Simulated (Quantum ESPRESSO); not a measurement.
# InP, zinc blende or diamond type, strained in the (001) plane: a series in biaxial strain in the plane, part 2 of 6

Wanted: a table for InP, zinc blende or diamond type, strained in the (001) plane against biaxial strain in the plane, and what can be fitted to it.

Quantum ESPRESSO 7.5; plane-wave DFT, PBE, GBRV ultrasoft pseudopotentials.

So far. Step 2 (Relaxing cell and ions of the reference):  The last row is no step: it is a fresh SCF in the final cell with a new plane-wave basis, +0 meV from the row before.

## Step 3: Variable-cell relaxation, -4 %

What the set-up leaves free in this member is relaxed.

m0.relax.in reads:

```
&control
  prefix = 'm0.relax'
  outdir = './out'
  pseudo_dir = './pseudo'
  nstep = 40
  forc_conv_thr = 0.001
  calculation = 'vc-relax'
/
&system
  ibrav = 0
  nat = 4
  ntyp = 2
  ecutwfc = 50
  ecutrho = 250
  occupations = 'fixed'
/
&electrons
  conv_thr = 1e-10
  mixing_beta = 0.6
  electron_maxstep = 120
/
&ions
/
&cell
  cell_dofree = 'z'
  press_conv_thr = 0.3
/
ATOMIC_SPECIES
  In  114.8180  in_pbe_v1.4.uspp.F.UPF
  P   30.9738  p_pbe_v1.5.uspp.F.UPF
CELL_PARAMETERS angstrom
  4.04488449696000 0.00000000000000 0.00000000000000
  0.00000000000000 4.04488449696000 0.00000000000000
  0.00000000000000 0.00000000000000 5.94780628000000
ATOMIC_POSITIONS crystal
  In  0.000000000000 0.000000000000 0.000000000000
  P   0.500000000000 0.000000000000 0.249999916100
  In  0.500000000000 0.500000000000 0.500000000000
  P   0.000000000000 0.500000000000 0.750000083900
K_POINTS automatic
  6 6 6 0 0 0
```

On the command line:

```console
$ OMP_NUM_THREADS=1 mpirun -n 4 pw.x -nk 4 -in m0.relax.in > m0.relax.out
```

The program printed:

```text
[banner, memory and clock lines left out]
Program PWSCF v.7.5 starts
[citation notice left out]

[...]
Message from routine setup:
[...]
bravais-lattice index     =            0
     lattice parameter (alat)  =       7.6437  a.u.
     unit-cell volume          =     656.6980 (a.u.)^3
     number of atoms/cell      =            4
     number of atomic types    =            2
     number of electrons       =        36.00
     number of Kohn-Sham states=           18
     kinetic-energy cutoff     =      50.0000  Ry
     charge density cutoff     =     250.0000  Ry
     scf convergence threshold =      1.0E-10
     mixing beta               =       0.6000
     number of iterations used =            8  plain     mixing
     energy convergence thresh.=      1.0E-04
     force convergence thresh. =      1.0E-03
     press convergence thresh. =      3.0E-01
     Exchange-correlation=  SLA  PW   PBX  PBC
                           (   1   4   3   4   0   0   0)
     nstep                     =           40

[...]
PseudoPot. # 1 for In read from file:
     ./pseudo/in_pbe_v1.4.uspp.F.UPF
     Pseudo is Ultrasoft + core correction, Zval = 13.0
     Generated by new atomic code, or converted to UPF format
     Using radial grid of  889 points,  6 beta functions with:
                l(1) =   0
                l(2) =   0
                l(3) =   1
                l(4) =   1
                l(5) =   2
                l(6) =   2
     Q(r) pseudized with  6 coefficients,  rinner =    1.400   1.400   1.400
                                                       1.400   1.400

     PseudoPot. # 2 for P  read from file:
     ./pseudo/p_pbe_v1.5.uspp.F.UPF
     Pseudo is Ultrasoft + core correction, Zval =  5.0
     Generated by new atomic code, or converted to UPF format
     Using radial grid of  903 points,  6 beta functions with:
                l(1) =   0
                l(2) =   0
                l(3) =   1
                l(4) =   1
                l(5) =   2
                l(6) =   2
     Q(r) pseudized with  8 coefficients,  rinner =    1.300   1.300   1.300
                                                       1.300   1.300

     atomic species   valence    mass     pseudopotential
     In               13.00   114.81800     In( 1.00)
     P                 5.00    30.97380     P ( 1.00)

      8 Sym. Ops. (no inversion) found

[...]
number of k points=    40
[...]
Dense  grid:    43817 G-vectors     FFT dimensions: (  40,  40,  60)

     Smooth grid:    31327 G-vectors     FFT dimensions: (  36,  36,  54)

     Initial potential from superposition of free atoms

     starting charge      32.9997, renormalised to      36.0000
     Starting wfcs are   26 randomized atomic wfcs

     per-process dynamical memory:    65.5 Mb

     Self-consistent Calculation

     iteration #  1     ecut=    50.00 Ry     beta= 0.60
     Davidson diagonalization with overlap
     ethr =  1.00E-02,  avg # of iterations =  2.0

     total energy              =    -295.94987601 Ry
     estimated scf accuracy    <       4.91319680 Ry

     iteration #  2     ecut=    50.00 Ry     beta= 0.60
[...]
total energy              =    -297.86612984 Ry
     estimated scf accuracy    <       1.12953376 Ry

     iteration #  3     ecut=    50.00 Ry     beta= 0.60
[...]
total energy              =    -298.04130834 Ry
     estimated scf accuracy    <       0.02550644 Ry

     iteration #  4     ecut=    50.00 Ry     beta= 0.60
[...]
total energy              =    -298.05155307 Ry
     estimated scf accuracy    <       0.00309906 Ry

     iteration #  5     ecut=    50.00 Ry     beta= 0.60
[...]
total energy              =    -298.05257362 Ry
     estimated scf accuracy    <       0.00045654 Ry

     iteration #  6     ecut=    50.00 Ry     beta= 0.60
[...]
total energy              =    -298.05264048 Ry
     estimated scf accuracy    <       0.00002120 Ry

[...]
iteration # 10     ecut=    50.00 Ry     beta= 0.60
[...]
total energy              =    -298.05266149 Ry
     estimated scf accuracy    <          3.8E-09 Ry

     iteration # 11     ecut=    50.00 Ry     beta= 0.60
[...]
total energy              =    -298.05266146 Ry
     estimated scf accuracy    <       0.00000012 Ry

     iteration # 12     ecut=    50.00 Ry     beta= 0.60
[...]
total energy              =    -298.05266148 Ry
     estimated scf accuracy    <          4.9E-09 Ry

     iteration # 13     ecut=    50.00 Ry     beta= 0.60
[...]
End of self-consistent calculation

          k = 0.0000 0.0000 0.0000 (  3921 PWs)   bands (ev):

    -7.0419  -6.8484  -6.8311  -6.8311  -6.7194  -6.7190  -6.7190  -6.6696
    -6.6692  -6.6357  -4.3343  -1.8955   1.3547   5.1396   5.1396   7.2942
     7.4979   7.4979

          k = 0.0000 0.0000 0.1133 (  3949 PWs)   bands (ev):

    -7.0313  -6.8651  -6.8239  -6.8239  -6.7269  -6.7269  -6.7154  -6.6714
    -6.6673  -6.6380  -4.2268  -2.1977   1.7774   5.2482   5.2482   6.4123
     7.2350   7.2350

[...]
highest occupied level (ev):     7.4979

!    total energy              =    -298.05266148 Ry
     estimated scf accuracy    <          5.2E-11 Ry

     The total energy is the sum of the following terms:
     one-electron contribution =    -108.07111828 Ry
     hartree contribution      =      79.10802993 Ry
     xc contribution           =     -87.58238185 Ry
     ewald contribution        =    -181.50719128 Ry

     convergence has been achieved in  13 iterations

     Forces acting on atoms (cartesian axes, Ry/au):

     atom    1 type  1   force =     0.00000000    0.00000000    0.00000000
     atom    2 type  2   force =     0.00000000    0.00000000    0.00000046
     atom    3 type  1   force =     0.00000000    0.00000000    0.00000000
     atom    4 type  2   force =     0.00000000    0.00000000   -0.00000046

     Total force =     0.000001     Total SCF correction =     0.000001
     SCF correction compared to forces is large: reduce conv_thr to get better values

     Computing stress (Cartesian axis) and pressure

          total   stress  (Ry/bohr**3)                   (kbar)     P=       58.55
   0.00043722   0.00000000   0.00000000           64.32        0.00        0.00
   0.00000000   0.00043722   0.00000000            0.00       64.32        0.00
   0.00000000   0.00000000   0.00031961            0.00        0.00       47.02

     BFGS Geometry Optimization
     Energy error            =      1.7E-03 Ry
     Gradient error          =      4.6E-07 Ry/Bohr
     Cell gradient error     =      4.7E+01 kbar

     number of scf cycles    =   1
     number of bfgs steps    =   0

     enthalpy           new  =    -298.0526614778 Ry

     new trust radius        =       0.0409519789 bohr
     new conv_thr            =            1.0E-10 Ry

     new unit-cell volume =    661.94516 a.u.^3 (    98.09015 Ang^3 )
     density =      4.93613 g/cm^3

CELL_PARAMETERS (angstrom)
   4.044884497   0.000000000   0.000000000
   0.000000000   4.044884497   0.000000000
   0.000000000   0.000000000   5.995330925

ATOMIC_POSITIONS (crystal)
In               0.0000000000        0.0000000000        0.0000000000
P                0.5000000000        0.0000000000        0.2499999573
In               0.5000000000        0.5000000000        0.5000000000
P                0.0000000000        0.5000000000        0.7500000427

[...]
NEW-OLD atomic charge density approx. for the potential
     New effective cutoffs (rho, wfc):  249.64   49.98

     per-process dynamical memory:    93.6 Mb

[...]
!    total energy              =    -298.05416350 Ry
[...]
Total force =     0.000000     Total SCF correction =     0.000000
[...]
number of bfgs steps    =   1
[...]
new trust radius        =       0.0611840159 bohr
[...]
!    total energy              =    -298.05576779 Ry
[...]
Total force =     0.000000     Total SCF correction =     0.000000
[...]
number of bfgs steps    =   2
[...]
new trust radius        =       0.0912352145 bohr
[...]
!    total energy              =    -298.05674676 Ry
[...]
Total force =     0.000000     Total SCF correction =     0.000000
[...]
number of bfgs steps    =   3
[...]
new trust radius        =       0.0074576341 bohr
[...]
!    total energy              =    -298.05675262 Ry
[...]
Total force =     0.000000     Total SCF correction =     0.000000
[...]
Self-consistent Calculation

     iteration #  1     ecut=    50.00 Ry     beta= 0.60
     Davidson diagonalization with overlap
     ethr =  1.00E-06,  avg # of iterations = 10.4

     total energy              =    -295.63019221 Ry
     estimated scf accuracy    <       5.33885175 Ry

[...]
iteration # 16     ecut=    50.00 Ry     beta= 0.60
[...]
End of self-consistent calculation

          k = 0.0000 0.0000 0.0000 (  4075 PWs)   bands (ev):

    -7.4354  -7.2794  -7.2443  -7.2443  -7.1522  -7.1522  -7.1428  -7.1137
    -7.1095  -7.0888  -4.5509  -2.3757   0.8846   4.9279   4.9279   6.6499
     7.0667   7.0667

          k = 0.0000 0.0000 0.1090 (  4074 PWs)   bands (ev):

    -7.4267  -7.2925  -7.2383  -7.2383  -7.1586  -7.1586  -7.1399  -7.1120
    -7.1105  -7.0904  -4.4548  -2.6384   1.2697   5.0267   5.0267   5.7560
     6.8311   6.8311

[...]
highest occupied level (ev):     7.0667

!    total energy              =    -298.05702260 Ry
     estimated scf accuracy    <          7.2E-13 Ry

     The total energy is the sum of the following terms:
     one-electron contribution =    -111.56704543 Ry
     hartree contribution      =      80.26659653 Ry
     xc contribution           =     -87.49399707 Ry
     ewald contribution        =    -179.26257662 Ry

     convergence has been achieved in  16 iterations

     Forces acting on atoms (cartesian axes, Ry/au):

     atom    1 type  1   force =     0.00000000    0.00000000    0.00000000
     atom    2 type  2   force =     0.00000000    0.00000000   -0.00000003
     atom    3 type  1   force =     0.00000000    0.00000000    0.00000000
     atom    4 type  2   force =     0.00000000    0.00000000    0.00000003

     Total force =     0.000000     Total SCF correction =     0.000000
     SCF correction compared to forces is large: reduce conv_thr to get better values

     Computing stress (Cartesian axis) and pressure

          total   stress  (Ry/bohr**3)                   (kbar)     P=       26.91
   0.00026785   0.00000000   0.00000000           39.40        0.00        0.00
   0.00000000   0.00026785   0.00000000            0.00       39.40        0.00
   0.00000000   0.00000000   0.00001312            0.00        0.00        1.93

[...]
```

Run time: 94 s. Hardware: 4 MPI ranks of Arm Neoverse V2, shared host; peak memory 0.47 GiB.

Step by step:

```csv
step,energy less that of the first step (eV),largest force (eV/Å),volume (Å³)
1,0.0000,0.0000,97.31
2,-0.0204,0.0000,98.09
3,-0.0423,0.0000,99.26
4,-0.0556,0.0000,101.01
5,-0.0557,0.0000,101.15
6,-0.0593,0.0000,101.15
```

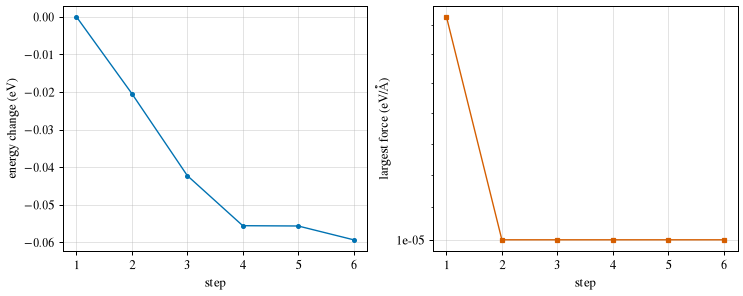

Energy and largest force along the relaxation.

```csv
"conventional cell, symmetrised",before,after,change
a (Å),4.045,4.045,+0.0 %
b (Å),4.045,4.045,+0.0 %
c (Å),5.948,6.182,+3.9 %
volume (Å³/atom),24.33,25.29,+3.9 %
```

The relaxed structure:

```xyz
4
Lattice="4.0449 0.0000 0.0000 0.0000 4.0449 0.0000 0.0000 0.0000 6.1824" Properties=species:S:1:pos:R:3 pbc="T T T"
In    0.0000    0.0000    0.0000
P     2.0224    0.0000    1.5456
In    2.0224    2.0224    3.0912
P     0.0000    2.0224    4.6368
```

 The last row is no step: it is a fresh SCF in the final cell with a new plane-wave basis, -4 meV from the row before.

Numbers from this step:

```
free energy                    : -4055.2724 eV
valence top, on the run's zero : 7.067 eV
```

## Step 4: Ground state, -4 %

The self-consistent run of this member.

m0.scf.in reads:

```
&control
  prefix = 'm0.scf'
  outdir = './out'
  pseudo_dir = './pseudo'
  calculation = 'scf'
  tprnfor = .true.
/
&system
  ibrav = 0
  nat = 4
  ntyp = 2
  ecutwfc = 40
  ecutrho = 200
  occupations = 'fixed'
  nbnd = 22
/
&electrons
  conv_thr = 1e-09
  mixing_beta = 0.6
  electron_maxstep = 120
/
ATOMIC_SPECIES
  In  114.8180  in_pbe_v1.4.uspp.F.UPF
  P   30.9738  p_pbe_v1.5.uspp.F.UPF
CELL_PARAMETERS angstrom
  4.04488449700000 0.00000000000000 0.00000000000000
  0.00000000000000 4.04488449700000 0.00000000000000
  0.00000000000000 0.00000000000000 6.18236561100000
ATOMIC_POSITIONS crystal
  In  0.000000000000 0.000000000000 0.000000000000
  P   0.500000000000 0.000000000000 0.250000007100
  In  0.500000000000 0.500000000000 0.500000000000
  P   0.000000000000 0.500000000000 0.749999992900
K_POINTS automatic
  6 6 6 0 0 0
```

On the command line:

```console
$ OMP_NUM_THREADS=1 mpirun -n 4 pw.x -nk 4 -in m0.scf.in > m0.scf.out
```

The program printed:

```text
[banner, memory and clock lines left out]
Program PWSCF v.7.5 starts
[citation notice left out]

[...]
Message from routine setup:
[...]
bravais-lattice index     =            0
     lattice parameter (alat)  =       7.6437  a.u.
     unit-cell volume          =     682.5957 (a.u.)^3
     number of atoms/cell      =            4
     number of atomic types    =            2
     number of electrons       =        36.00
     number of Kohn-Sham states=           22
     kinetic-energy cutoff     =      40.0000  Ry
     charge density cutoff     =     200.0000  Ry
     scf convergence threshold =      1.0E-09
     mixing beta               =       0.6000
     number of iterations used =            8  plain     mixing
     Exchange-correlation=  SLA  PW   PBX  PBC
                           (   1   4   3   4   0   0   0)

[...]
PseudoPot. # 1 for In read from file:
     ./pseudo/in_pbe_v1.4.uspp.F.UPF
     Pseudo is Ultrasoft + core correction, Zval = 13.0
     Generated by new atomic code, or converted to UPF format
     Using radial grid of  889 points,  6 beta functions with:
                l(1) =   0
                l(2) =   0
                l(3) =   1
                l(4) =   1
                l(5) =   2
                l(6) =   2
     Q(r) pseudized with  6 coefficients,  rinner =    1.400   1.400   1.400
                                                       1.400   1.400

     PseudoPot. # 2 for P  read from file:
     ./pseudo/p_pbe_v1.5.uspp.F.UPF
     Pseudo is Ultrasoft + core correction, Zval =  5.0
     Generated by new atomic code, or converted to UPF format
     Using radial grid of  903 points,  6 beta functions with:
                l(1) =   0
                l(2) =   0
                l(3) =   1
                l(4) =   1
                l(5) =   2
                l(6) =   2
     Q(r) pseudized with  8 coefficients,  rinner =    1.300   1.300   1.300
                                                       1.300   1.300

     atomic species   valence    mass     pseudopotential
     In               13.00   114.81800     In( 1.00)
     P                 5.00    30.97380     P ( 1.00)

      8 Sym. Ops. (no inversion) found

[...]
number of k points=    40
[...]
Dense  grid:    32641 G-vectors     FFT dimensions: (  36,  36,  54)

     Smooth grid:    23411 G-vectors     FFT dimensions: (  32,  32,  48)

     Initial potential from superposition of free atoms

     starting charge      32.9997, renormalised to      36.0000
     Starting wfcs are   26 randomized atomic wfcs

     per-process dynamical memory:    48.3 Mb

     Self-consistent Calculation

     iteration #  1     ecut=    40.00 Ry     beta= 0.60
     Davidson diagonalization with overlap
     ethr =  1.00E-02,  avg # of iterations =  3.1

     total energy              =    -295.87054095 Ry
     estimated scf accuracy    <       5.01177258 Ry

     iteration #  2     ecut=    40.00 Ry     beta= 0.60
[...]
total energy              =    -297.81017802 Ry
     estimated scf accuracy    <       1.33518063 Ry

     iteration #  3     ecut=    40.00 Ry     beta= 0.60
[...]
total energy              =    -298.04467210 Ry
     estimated scf accuracy    <       0.01858289 Ry

     iteration #  4     ecut=    40.00 Ry     beta= 0.60
[...]
total energy              =    -298.04938862 Ry
     estimated scf accuracy    <       0.00076383 Ry

     iteration #  5     ecut=    40.00 Ry     beta= 0.60
[...]
total energy              =    -298.04949945 Ry
     estimated scf accuracy    <       0.00003126 Ry

     iteration #  6     ecut=    40.00 Ry     beta= 0.60
[...]
total energy              =    -298.04952257 Ry
     estimated scf accuracy    <       0.00000089 Ry

     iteration #  7     ecut=    40.00 Ry     beta= 0.60
[...]
total energy              =    -298.04952344 Ry
     estimated scf accuracy    <       0.00000020 Ry

     iteration #  8     ecut=    40.00 Ry     beta= 0.60
[...]
total energy              =    -298.04952342 Ry
     estimated scf accuracy    <       0.00000015 Ry

     iteration #  9     ecut=    40.00 Ry     beta= 0.60
[...]
total energy              =    -298.04952346 Ry
     estimated scf accuracy    <          3.2E-09 Ry

     iteration # 10     ecut=    40.00 Ry     beta= 0.60
[...]
End of self-consistent calculation

          k = 0.0000 0.0000 0.0000 (  2879 PWs)   bands (ev):

    -7.4344  -7.2788  -7.2429  -7.2429  -7.1511  -7.1511  -7.1415  -7.1126
    -7.1084  -7.0876  -4.5506  -2.3750   0.8846   4.9286   4.9286   6.6508
     7.0676   7.0676   7.5602   9.0169   9.6696  11.0027

          k = 0.0000 0.0000 0.1090 (  2899 PWs)   bands (ev):

    -7.4257  -7.2920  -7.2372  -7.2372  -7.1576  -7.1576  -7.1390  -7.1108
    -7.1094  -7.0893  -4.4545  -2.6378   1.2698   5.0274   5.0274   5.7565
     6.8319   6.8319   8.4193   9.0935   9.7707  10.8527

[...]
highest occupied, lowest unoccupied level (ev):     7.0676    7.5602

!    total energy              =    -298.04952346 Ry
     estimated scf accuracy    <          3.2E-10 Ry

     The total energy is the sum of the following terms:
     one-electron contribution =    -111.55533260 Ry
     hartree contribution      =      80.26032597 Ry
     xc contribution           =     -87.49194019 Ry
     ewald contribution        =    -179.26257664 Ry

     convergence has been achieved in  10 iterations

     Forces acting on atoms (cartesian axes, Ry/au):

     atom    1 type  1   force =     0.00000000    0.00000000    0.00000000
     atom    2 type  2   force =     0.00000000    0.00000000   -0.00000007
     atom    3 type  1   force =     0.00000000    0.00000000    0.00000000
     atom    4 type  2   force =     0.00000000    0.00000000    0.00000007

     Total force =     0.000000     Total SCF correction =     0.000002
     SCF correction compared to forces is large: reduce conv_thr to get better values

[...]
```

Wall time 11 s (4 MPI ranks); peak memory 0.37 GiB; 43 s of CPU time.

This step gave:

| Property | Result |
| --- | --- |
| free energy | -4055.1704 eV |
| valence top, on the run's zero | 7.068 eV |
| conduction bottom, on the run's zero | 7.560 eV |
| gap by band count | 0.4926 eV |

[end of part 2 of 6]

[Logs are printed without paths, hosts, clocks, repeated set-up lines and the standing remarks that a program may print on its own settings, such as how far it seeks lower states.]

[Hosts, paths, dates, database ids (printed as entryN), source tags and the programs' standing remarks are cut or masked in the printed files.]

[Maps of the electrostatic potential energy from the unnamed code leave out the sawtooth potential of an applied field or a dipole correction, so their vacuum need not be flat; planar profiles and work functions include it.]
